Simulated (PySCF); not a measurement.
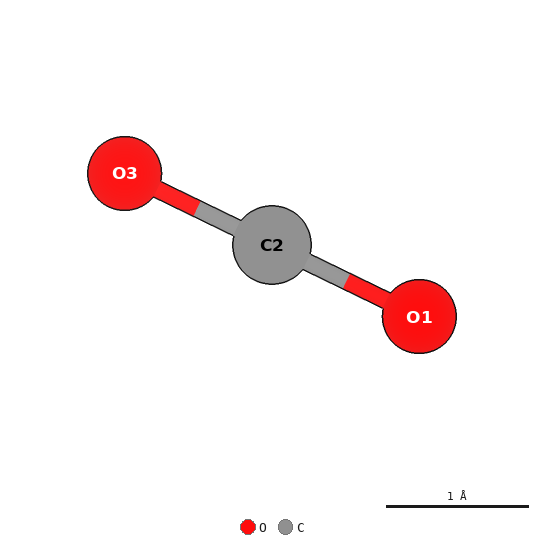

Atoms carry their numbers in the input. The computed structure is the end point of a PBE0-D4/def2-TZVP optimisation. No frequency run is at hand to confirm it as a minimum.

Give these bond angles: O1–C2–O3.

```json
{"angle": "O1–C2–O3", "degrees": "180.0"}
```

Time and hardware: the PBE0-D4/def2-TZVP relaxation behind this (3 atoms in its input) took 4 s of wall time on 4 threads of Arm Neoverse V2. The host was shared with other jobs.
